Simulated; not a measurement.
# Single-point calculation of SiC

- system: SiC (Pm-3m, 2 atoms in the cell)
- method: density functional or hybrid calculation with the settings of its input, plane waves

The structure was built on a prototype by a generator. The geometry comes from this level: r2SCAN.

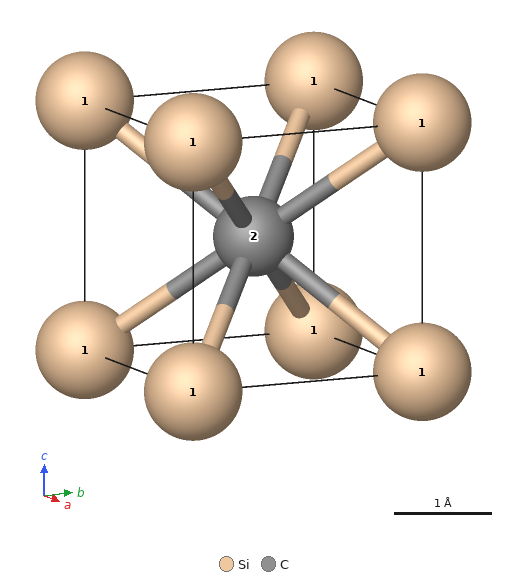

*The input geometry (ball-and-stick view of the cell of the calculation, seen at an oblique angle; atoms are numbered from 1 in the order of the input).*

Near neighbours in the crystal (not all of them lie inside the picture): Si has 8 C at 2.27 Å; C has 8 Si at 2.27 Å.

**Input**
```yaml
crystal:
  lattice:
    - [2.620122866, 0.0, 0.0]
    - [0.0, 2.620122866, 0.0]
    - [0.0, 0.0, 2.620122866]
  atoms:
    - { symbol: Si, position: [0.0, 0.0, 0.0] }
    - { symbol: C, position: [0.5, 0.5, 0.5] }
kpoints:
  mp_grid: { grid: [4, 4, 4] }
hamiltonian:
  xc: { exchange: pbe, correlation: pbe, exx: { coeff: -0.2, omega: 0.5 } }
scf:
  occupations: { method: fermi_dirac, width: 0.02 }
  n_extra_bands: 4
output:
  forces: true
  stress: true
  eigenvalues: true
```

Machine: 4 CPU threads, shared host.

Command:
```bash
dft run input.yaml --threads 4 --pin off --max-ram 3686MiB --backend cpu --events-out ev --progress --plain --runs-dir out
```

**The program's output**
```
Error: invalid value for `hamiltonian.xc.exx.coeff`: must be finite and in (0, 1]; got -0.2
```

**Outcome**

| quantity | value |
| --- | --- |
| outcome | refused by the program |
| space group (tolerance 0.01 Å) | Pm-3m (221) |

**What went wrong**

Some settings of this run were drawn to be unusual or wrong. The program refused the input: “invalid value for `hamiltonian.xc.exx.coeff`: must be finite and in (0, 1]; got -0.2”

Cost: the run behind this (2 atoms in its input) lasted 0.12 s of wall time on 4 threads (processor not recorded). The program was a development build.
